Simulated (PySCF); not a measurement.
C₈H₁₄OSi (SMILES CO/C=C\[C@H](C)C1=C[SiH2]C1)

```xyz
24

C     3.2138    0.9919   -1.6477
O     2.1744    0.6077   -0.7854
C     1.6272   -0.6190   -1.0345
C     0.6861   -1.1529   -0.2677
C     0.0974   -0.4797    0.9429
C     0.0215   -1.4507    2.1198
C    -1.2439    0.0656    0.5639
C    -2.4875   -0.2898    0.9185
Si   -3.3254    1.0128   -0.1496
C    -1.4281    1.2138   -0.4007
H     3.5135    1.9929   -1.3417
H     4.0732    0.3163   -1.5659
H     2.8804    1.0186   -2.6915
H     2.0105   -1.1388   -1.9068
H     0.2794   -2.1164   -0.5319
H     0.7452    0.3661    1.2007
H     1.0179   -1.7968    2.3855
H    -0.5861   -2.3147    1.8605
H    -0.4206   -0.9599    2.9838
H    -2.7779   -1.0755    1.5970
H    -4.0040    2.1275    0.5123
H    -4.0865    0.5591   -1.3143
H    -0.9679    2.1366   -0.0496
H    -1.0246    1.0050   -1.3902
```

Geometry: GFN2-xTB.

Method: PBE0/pcSseg-1, SCF density, gas phase, non-relativistic (PySCF).

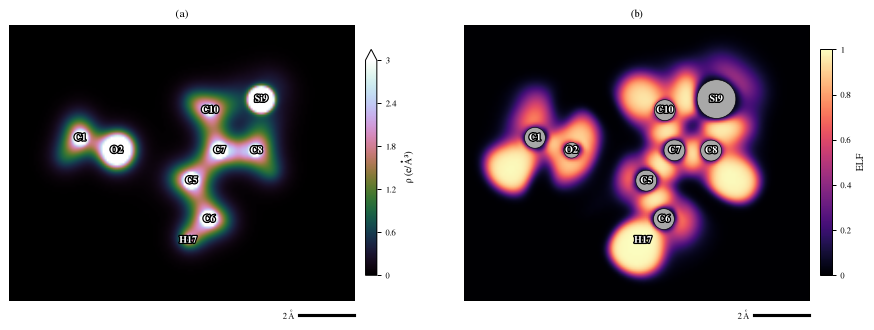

Figure 1. (a) electron density; (b) ELF on the plane of atoms C6, C5 and C7. Grey discs cover the atomic cores in the ELF map.

Interpret the plot.

Answer. Atoms in the plane: C, O, Si and H.
C–C (1.34 Å): ρ is about 2.3 e/Å³ halfway; the ELF peaks at about 0.90 between the atoms (a multiple bond).
C–Si (1.88 Å): ρ is about 0.89 e/Å³ halfway; the ELF peaks at about 0.95 between the atoms (localised, covalent bonding).
C–H (1.09 Å): the density is about 2 e/Å³ at the midpoint; the ELF climbs to about 1 towards the hydrogen, as it does in any bond to H: an ordinary covalent bond to hydrogen.
C–C (1.50 Å): ρ at the midpoint is about 1.7 e/Å³; the ELF peaks at about 0.95 between the atoms; a shared electron pair.
C–Si (1.92 Å): ρ at the midpoint is about 0.87 e/Å³; the ELF peaks at about 0.95 between the atoms (a covalent bond).
The ELF also peaks beside O2, away from the bonds: lone-pair regions.

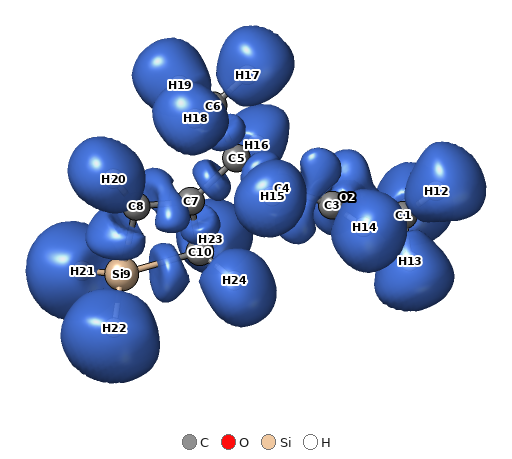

Figure 2. Isosurface of the ELF at 0.75 (blue), seen at a tilt. Core shells and regions of very low density are left out.

Identify the bonds, lone pairs and shells in this picture.

Answer. The surface consists of six regions between bonded C–C atoms (shared pairs), two regions between bonded C–Si atoms (shared pairs), 14 regions around hydrogen nuclei and one region on O in which the atom's valence shell and bonds are merged. Along the contacts the grid gives the following. C–C (1.33 Å): the ELF peaks at about 0.90 between the atoms; a multiple bond. C–O (1.37 Å): the ELF peaks at about 0.90 between the atoms, as expected for a shared but strongly polarised pair.

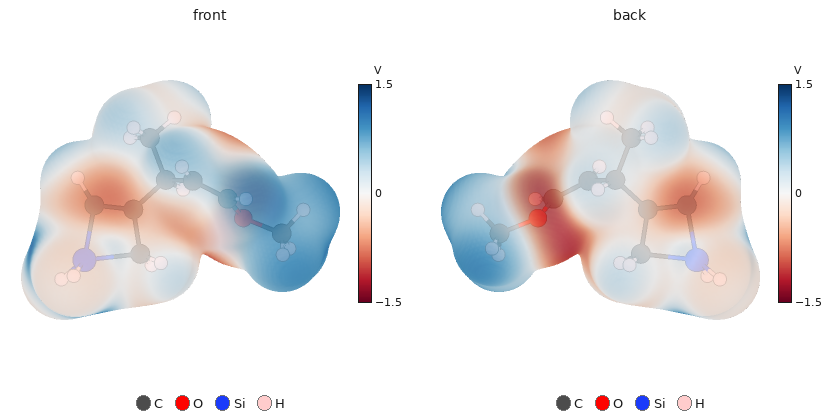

Figure 3. The electrostatic potential painted on the density surface at 0.002 e/bohr³, seen from the front and from behind; red is negative and blue positive.

Describe the electrostatic potential map.

Answer. The most negative region (about −1.1 V) lies over O2, the most positive (about +1.0 V) over C1, Si9 and H14. O2 is a likely acceptor of a hydrogen bond.

What dipole moment does the calculation give?

Answer. Its dipole moment is 2.44 D.

Run time: the PBE0/pcSseg-1 NMR shielding run behind this (24 atoms in its input) needed 2.3 min (wall time) on one thread of Arm Neoverse N1, with a peak memory of 1.2 GiB. The host was shared with other jobs.
